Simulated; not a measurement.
# Ionisation potential and electron affinity of InSe/InSe (GaSe type bilayer)

Wanted: ionisation potential and electron affinity of InSe/InSe (GaSe type bilayer) from density functionals and G0W0.

Method: density functionals and G0W0, plane waves, PAW, Coulomb interaction cut off across the vacuum.

## Step 1: The starting structure

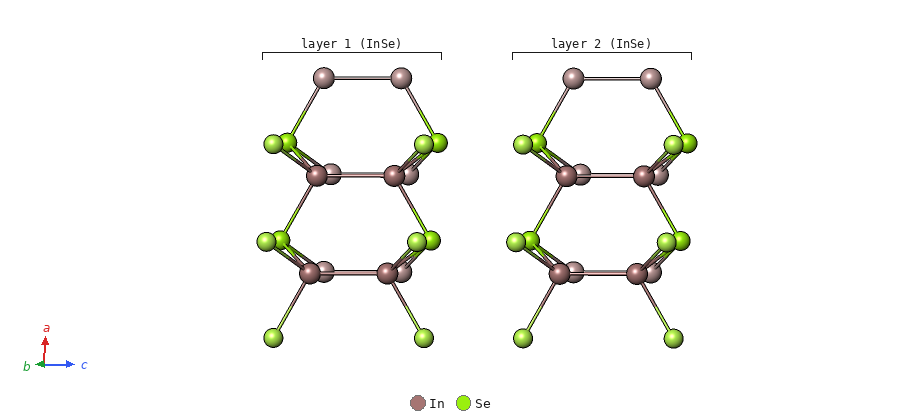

The starting structure, seen from the side, with the c axis across the page (indium brown, selenium green). 2×1×1 cells are drawn. Some periodic images of atoms are drawn too.

The cell holds 8 atoms: 4 In and 4 Se. Its edges and angles: a = 3.947 Å, b = 3.947 Å, c = 51.700 Å, α = 90.0°, β = 90.0°, γ = 120.0°. It derives from In1Se1. Regions: layer 1 (InSe), 4 atoms (2 In and 2 Se); layer 2 (InSe), 4 atoms (2 In and 2 Se). Vacuum lies along c.

The structure was relaxed with PBEsol-D3(BJ). In the band run's own cell and settings the largest force is 0.06 eV/Å. The runs that relaxed it are not among those shown. The Coulomb interaction is cut off across the vacuum.

## Step 2: PBEsol, 6×6×1 mesh

Levels along a band path, at the cheap level, show where the edges lie and whether the meshes to come will hold them.

This step: DFT, PBEsol, plane waves, PAW; PAW set soft_1.

Contents of input.yaml:

```yaml
crystal:
  lattice:
    - [3.9470669109, 0.0, 0.0]
    - [-1.9735334554, 3.4182602153, 0.0]
    - [0.0, 0.0, 51.7]
  atoms:
    - { symbol: In, position: [0.3333333333, 0.6666666667, 0.4407504161] }
    - { symbol: In, position: [0.3333333333, 0.6666666667, 0.3875115262] }
    - { symbol: Se, position: [0.6666666667, 0.3333333333, 0.4659187991] }
    - { symbol: Se, position: [0.6666666667, 0.3333333333, 0.3623337815] }
    - { symbol: In, position: [0.3333333333, 0.6666666667, 0.6124884738] }
    - { symbol: In, position: [0.3333333333, 0.6666666667, 0.5592495839] }
    - { symbol: Se, position: [0.6666666667, 0.3333333333, 0.6376662185] }
    - { symbol: Se, position: [0.6666666667, 0.3333333333, 0.5340812009] }
  periodic: [true, true, false]
kpoints:
  mp_grid: { grid: [6, 6, 1] }
  band_path:
    path:
      - [0, 0, 0]
      - [0.5, 0, 0]
      - [0.3333333333333, 0.3333333333333, 0]
      - [0, 0, 0]
    npoints: 10
hamiltonian:
  xc: pbesol
  pseudopotentials: { kind: paw, paw: { folder: soft_1 }, xc_functional: pbe }
scf:
  occupations: { method: fermi_dirac, width: 0.02 }
  n_extra_bands: 6
output:
  eigenvalues: true
  forces: true
  stress: true
  write_density: true
  write_potential: true
  elf: true
  volumetric_format: npy
```

Launch:

```sh
$ dft run input.yaml --threads 2 --pin off --max-ram 92160MiB --backend cuda --events-out ev --progress --plain --runs-dir out --devices 1 --max-vram 13GiB
```

Numbers of over 12 decimals in the logs are rounded to 6 here.

The program printed:

```text
scf.n_extra_bands = 6 over 58 filled bands (N_el = 116.0): the run solves 64 bands
GPUs: using 1 of 1 available (devices: 1).
Engine: dft, x86_64-unknown-linux-gnu
Pseudopotentials: kind: paw
Pseudopotential: In, paw, valence charge 13, recommended cutoff 420 eV (normal), soft_1/In.paw
Pseudopotential: Se, paw, valence charge 16, recommended cutoff 420 eV (normal), soft_1/Se.paw
Functional definition: PBEsol
  exchange = pbesol_x
  correlation = pbesol_c
device memory: the entry about to start is reckoned to put 4.8 GiB on a device that reports 48.8 GiB free (of which the cap on the GPU budget leaves the run 13.0 GiB)
GPU FFT provider: cuFFT
GPU libraries: cuBLAS 13.8.2, cuFFT 12.4.0, cuSOLVER 12.3.4
Crystal: 8 atoms, lattice volume = 697.542 Å³
Basis set: ecut = 420 eV, 13793 PW (Γ), exchange–correlation on 54×54×720 points (8 copies of the dense FFT grid, shifted against one another)
Bands: 64, of which v1, the nominal top of the filled ones, is band 58 counted from 1 (57 counted from 0)
Symmetry: 12 space group operations
Space group: P-6m2 (ITA 187), of the structure as read, at distance tolerance 8.9e-5 Å
k-points: 7 of 36 (time reversal used)
Non-local potential: In, projectors of the file, l = 0: 2, l = 1: 2, l = 2: 2, l = 3: 1
Non-local potential: Se, projectors of the file, l = 0: 2, l = 1: 2, l = 2: 3, l = 3: 1
PAW form: soft (Blöchl's): semilocal exchange-correlation on the pseudo side does not see the compensation charge
PAW frozen core: In, regenerated for the run's functional, and the local potential with it (the file was generated under x = pbe(κ = 0.804, μ = 0.219515), c = pbe(β = 0.066725))
PAW frozen core: Se, regenerated for the run's functional, and the local potential with it (the file was generated under x = pbe(κ = 0.804, μ = 0.219515), c = pbe(β = 0.066725))
PAW one-centre angular grid: In, 590 points (default); XC on 64 Gauss nodes
PAW one-centre angular grid: Se, 590 points (default); XC on 64 Gauss nodes
Initial density: superposition of atomic densities (neutral atoms: chi_scale 0, normalization atom)
Initial wavefunctions: pseudopotential atomic-orbital guess
GPU buffer pool allocated for 262440 grid points (all kernels)
GPU transforms: local potential and band sums: pruned to the plane-wave sphere, on 25×27×360
Functional: x = pbesol(κ = 0.804, μ = 0.123457), c = pbesol(β = 0.046)
iter 1 solved again at ethr=2.95e-3 eV; its pass at ethr=3.10e-3 eV (dr2=3.42e0 eV) is discarded
SCF iter   1: F=—  HF=-43803.387867 eV  |F-HF|=—  |Δ(HF+E_count)|=         —  Δρ=1.67e-2  dr2=3.44e0  ethr=2.95e-3  ⟨swp⟩=1.0  Hψ=2814  notcnv=0
preconditioner: auto → Resta (q_TF=auto, 2.023 Å⁻¹)  ε∞=2.0  [insulator: Δε(μ)=1.454 eV  Ē_g=12.468 eV  σ=0.020 eV  W_gap=1.00  n_scr=110 (ndim 8)  ℏωp=12.3 eV  f_vac=0.656  D(μ)=0.00/eV (n_scr^D=0)  ε∞_Penn≈2.0  vacuum switching on, ρ_ref=1.1e-2 e/Å³]
SCF iter   2: F=—  HF=-43802.583452 eV  |F-HF|=—  |Δ(HF+E_count)|=   8.04e-1  Δρ=8.24e-3  dr2=7.93e-1  ethr=2.95e-3  ⟨swp⟩=4.7  Hψ=880  notcnv=0
SCF iter   3: F=—  HF=-43802.485311 eV  |F-HF|=—  |Δ(HF+E_count)|=   9.81e-2  Δρ=4.41e-3  dr2=2.09e-1  ethr=6.84e-4  ⟨swp⟩=3.9  Hψ=887  notcnv=0  defer=14
SCF iter   4: F=—  HF=-43802.459133 eV  |F-HF|=—  |Δ(HF+E_count)|=   2.62e-2  Δρ=1.22e-3  dr2=1.39e-2  ethr=1.81e-4  ⟨swp⟩=3.6  Hψ=740  notcnv=0  defer=14
SCF iter   5: F=—  HF=-43802.462036 eV  |F-HF|=—  |Δ(HF+E_count)|=   2.90e-3  Δρ=5.31e-4  dr2=2.52e-2  ethr=1.19e-5  ⟨swp⟩=3.1  Hψ=820  notcnv=0  defer=14
SCF iter   6: F=—  HF=-43802.459749 eV  |F-HF|=—  |Δ(HF+E_count)|=   2.29e-3  Δρ=2.04e-4  dr2=8.88e-4  ethr=1.19e-5  ⟨swp⟩=2.3  Hψ=554  notcnv=0  defer=14
SCF iter   7: F=—  HF=-43802.459553 eV  |F-HF|=—  |Δ(HF+E_count)|=   1.96e-4  Δρ=7.63e-5  dr2=5.35e-5  ethr=7.65e-7  ⟨swp⟩=2.9  Hψ=744  notcnv=0  defer=14
SCF iter   8: F=—  HF=-43802.459889 eV  |F-HF|=—  |Δ(HF+E_count)|=   3.36e-4  Δρ=2.20e-5  dr2=7.02e-6  ethr=4.61e-8  ⟨swp⟩=3.3  Hψ=880  notcnv=0  defer=14
SCF iter   9: F=—  HF=-43802.459890 eV  |F-HF|=—  |Δ(HF+E_count)|=   8.47e-7  Δρ=5.51e-6  dr2=4.21e-7  ethr=6.05e-9  ⟨swp⟩=3.0  Hψ=805  notcnv=0  defer=14
SCF iter  10: F=-43802.459890 eV  HF=-43802.459890 eV  |F-HF|=1.45e-8  |Δ(HF+E_count)|=   1.29e-7  Δρ=1.98e-6  dr2=3.65e-8  ethr=8.62e-11  ⟨swp⟩=23.1  Hψ=5029  notcnv=0
SCF 1 converged in 10 iterations: F = -43802.459890 eV  dr2 = 3.65e-8
[...]
device memory: the entry about to start is reckoned to put 3.5 GiB on a device that reports 48.7 GiB free (of which the cap on the GPU budget leaves the run 13.0 GiB)
NSCF: frozen V_eff on 31 k-points
SCF converged after 10 iterations
Free energy (F): -43802.459890 eV
Harris-Foulkes:  -43802.459890 eV  (|F-HF|=1.45e-8)
Internal energy: -43802.459890 eV  (E = F + TS)
E sigma→0 (E₀):  -43802.459890 eV
Fermi energy:    -5.045391 eV
--- Per-component energies (eV) ---
  E_band       = -3275.808134
  E_kinetic    = 1320.025841
  E_local      = -665755.294045  (includes V_loc(G=0)·N_el)
  E_nonlocal   = -96.673977
  E_hartree    = 331921.442985
  E_xc         = -904.542722
  E_vxc        = -719.096837  (∫ρ·V_xc dr)
  E_paw        = -24898.079964  (= ΣΔE_a)
  E_vpaw       = -1867.640286  (= ΣTr[D̂ρ^β])
  E_aug_tail   = -0.000881  (compensation charges beyond the density's cutoff)
  E_ewald      = 314605.685453
  E_core_change = 4.977421  (= ΣΔE_core)
  E_smearing   = -0.000000  (= −TS)
  E_closure    = -0.000000  (closes the sum)
  Σ components = -43802.459890   (vs F -43802.459890, Δ=0.00e0)
--- Forces (eV/Å), atoms counted from 1 ---
  atom   1  In     0.00000000     0.00000000    -0.02096317
  atom   2  In     0.00000000     0.00000000    -0.04502900
  atom   3  Se    -0.00000000    -0.00000000    -0.00810158
  atom   4  Se    -0.00000000    -0.00000000    -0.06402817
  atom   5  In     0.00000000     0.00000000     0.04502900
  atom   6  In     0.00000000    -0.00000000     0.02096317
  atom   7  Se    -0.00000000    -0.00000000     0.06402817
  atom   8  Se    -0.00000000    -0.00000000     0.00810158
  max |Σ_I F_I| component: 2.26e-17 eV/Å
--- 2D stress c σ (N/m, compression-positive) ---
        2.330364      -0.000000       0.000000
       -0.000000       2.330364       0.000000
        0.000000       0.000000       0.000000
  P = ½ c Tr σ = 2.3304 N/m
--- Band table (eV; the first three rows and the last of 7) ---
  k-point 0: bands = [... 54 lower, -6.3112, -6.2698, -6.2698, -5.7860, -4.3978, -3.8948, -3.1081, -2.9746, ... 2 higher]
  k-point 1: bands = [... 54 lower, -6.6161, -6.5677, -6.3450, -5.7290, -3.4029, -3.0523, -2.4696, -2.3339, ... 2 higher]
  k-point 2: bands = [... 54 lower, -7.1251, -7.0704, -6.5720, -6.1763, -3.6783, -3.4004, -3.3434, -3.0595, ... 2 higher]
  k-point 6: bands = [... 54 lower, -7.5070, -7.2112, -7.1119, -6.9871, -3.6739, -3.4882, -2.9019, -2.6146, ... 2 higher]
```

Wall time 9 s (1 × NVIDIA H100 80GB HBM3 (shared by 6 runs) with 2 threads of AMD EPYC 7R13 (Zen 3), shared host); peak memory 1.3 GiB.

Numbers from this step:

* filled bands: 58
* gap: 1.326 eV
* valence top at: k = (0.150, 0.000, 0.000)
* conduction bottom at: Γ
* least direct gap: 1.388 eV
* cell height: 51.70 Å
* thickness between outer atoms: 14.23 Å
* ionisation potential (top face): 5.724 eV
* electron affinity (top face): 4.398 eV

The gap is indirect, with the least direct gap 0.06 eV higher.

The planar mean of the electrostatic potential energy oscillates, so the rows of the table below give means over windows of 2 Å about each position, cut where the curve ends. Its maxima inside the range that stand out by 2 % of the span (Å: eV): -4.5: -2.91, 0.0: -0.463, 4.5: -2.91. Its minima: -5.9: -12.5, -2.9: -12.6, 2.9: -12.6, 5.9: -12.5.

Planar mean of the electrostatic potential energy against height above the sheet's middle; means over each step:

```
height above the sheet's middle (Å)  planar mean of the electrostatic potential energy (eV)
                                -12                                                 -8.4e-5
                                -10                                                 -0.0253
                                 -8                                                   -3.41
                                 -6                                                   -10.7
                                 -4                                                   -6.69
                                 -2                                                   -8.97
                                  0                                                   -1.47
                                  2                                                   -8.97
                                  4                                                   -6.69
                                  6                                                   -10.7
                                  8                                                   -3.41
                                 10                                                 -0.0253
                                 12                                                 -8.4e-5
```

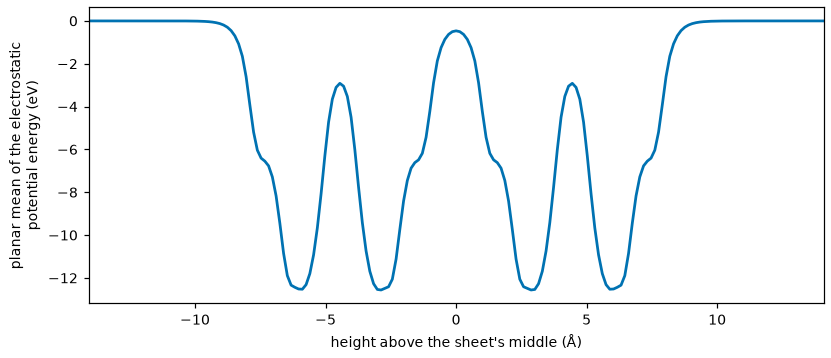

Planar mean of the electrostatic potential energy, plotted against height above the sheet's middle.

## Step 3: HSE06, 6×6×1 mesh

HSE06 mixes in a quarter of exact exchange at short range. Exchange couples all pairs of k points, which makes a full band path dear, so levels are read on the mesh and at chosen points.

This step: DFT, HSE06, plane waves, PAW; PAW set soft_1.

Edit input.yaml of step 2 so:

```diff
@@ -19,12 +19,12 @@
     path:
-      - [0, 0, 0]
-      - [0.5, 0, 0]
-      - [0.3333333333333, 0.3333333333333, 0]
-      - [0, 0, 0]
-    npoints: 10
+      - [0.0, 0.0, 0.0]
+      - [0.5, 0.0, 0.0]
+      - [0.3333333333, 0.3333333333, 0.0]
+      - [0.15, 0.0, 0.0]
+    npoints: 1
 hamiltonian:
-  xc: pbesol
-  pseudopotentials: { kind: paw, paw: { folder: soft_1 }, xc_functional: pbe }
+  xc: hse06
+  pseudopotentials: { kind: paw, paw: { folder: soft_1 } }
 scf:
-  occupations: { method: fermi_dirac, width: 0.02 }
+  occupations: { method: fixed }
   n_extra_bands: 6
@@ -32,7 +32 @@
   eigenvalues: true
-  forces: true
-  stress: true
-  write_density: true
-  write_potential: true
-  elf: true
-  volumetric_format: npy
```

The program printed:

```text
[...]
GPUs: using 1 of 1 available (devices: 1).
[...]
davidson cushion auto → on  (no smearing: the cushion is to keep the highest requested band from converging to the state above it; pin scf.eigensolver.cushion to override)
[...]
GPU FFT provider: cuFFT
GPU libraries: cuBLAS 13.8.2, cuFFT 12.4.0, cuSOLVER 12.3.4
Crystal: 8 atoms, lattice volume = 697.542 Å³
Basis set: ecut = 420 eV, 13793 PW (Γ)
Bands: 64, of which v1, the nominal top of the filled ones, is band 58 counted from 1 (57 counted from 0)
Symmetry: 12 space group operations
[...]
k-points: 7 of 36 (time reversal used)
[...]
GPU buffer pool allocated for 262440 grid points (all kernels)
[...]
SCF iter   8: F=-44271.937966 eV  HF=-44271.938053 eV  |F-HF|=8.70e-5  |Δ(HF+E_count)|=   3.60e-4  Δρ=9.88e-5  dr2=1.18e-4  ethr=3.97e-6  ⟨swp⟩=3.0  Hψ=998  notcnv=0  defer=3
SCF 1 stopped early in 8 iterations: F = -44271.937966 eV  dr2 = 1.18e-4
[...]
NSCF: frozen V_eff on 4 k-points
hybrid SCF converged: 2 outer / 11 inner (+8 warm-up), last move |dexx| = 2.11e-6 eV, tail = 1.14e-7 eV
Stability not checked: this state was not tested for a lower state beside it, because the functional holds exact exchange (a hybrid, or Hartree-Fock), whose exchange loop this test does not read (fock_operator; see scf.lower_state_search)
Free energy (F): -44294.067810 eV
Frozen-core exchange: fock
[...]
Internal energy: -44294.067810 eV  (E = F + TS)
E sigma→0 (E₀):  -44294.067810 eV
Fermi energy:    -6.227914 eV
[...]
--- Band table (eV; the first three rows and the last of 7) ---
  k-point 0: bands = [... 54 lower, -6.9037, -6.8621, -6.8621, -6.2613, -4.0406, -3.5518, -2.6846, -2.5344, ... 2 higher]
  k-point 1: bands = [... 54 lower, -7.2320, -7.1828, -6.8771, -6.2279, -3.0295, -2.6717, -2.1152, -1.9644, ... 2 higher]
  k-point 2: bands = [... 54 lower, -7.7851, -7.7290, -7.1216, -6.6951, -3.4557, -3.1740, -2.9575, -2.6682, ... 2 higher]
  k-point 6: bands = [... 54 lower, -8.2172, -7.7839, -7.6870, -7.6457, -3.5398, -3.3543, -2.4903, -2.1781, ... 2 higher]
  the weakly bound empty levels are not read free of the cell's end (exact_exchange)
```

Run time: 89 s. Hardware: 1 × NVIDIA H100 80GB HBM3 (shared by 6 runs) with 2 threads; peak memory 2.5 GiB.

Numbers from this step:

```yaml
gap: 2.180 eV
valence_top_at: k = (0.150, 0.000, 0.000)
conduction_bottom_at: Γ
least_direct_gap: 2.221 eV
cell_height: 51.70 Å
thickness_between_outer_atoms: 14.23 Å
ionisation_potential_top_face: 6.221 eV
electron_affinity_top_face: 4.041 eV
exact_exchange_fraction: 0.25
```

The gap stands +0.85 eV against PBEsol.

[end of part 1 of 2]

[Paths, hosts, dates, memory and timing lines, banners, echoed tables and standing remarks are left out of the program output.]

[Logs are printed without paths, hosts, clocks, repeated set-up lines and the standing remarks that a program may print on its own settings, such as how far it seeks lower states.]

[Runs of the session that timed out or met a known fault of the program may be left out.]

[Cells called generated may have been cut or substituted from an entry of the Crystallography Open Database or the Materials Project.]

[Hosts, paths, dates, database ids (printed as entryN), source tags and the programs' standing remarks are cut or masked in the printed files.]
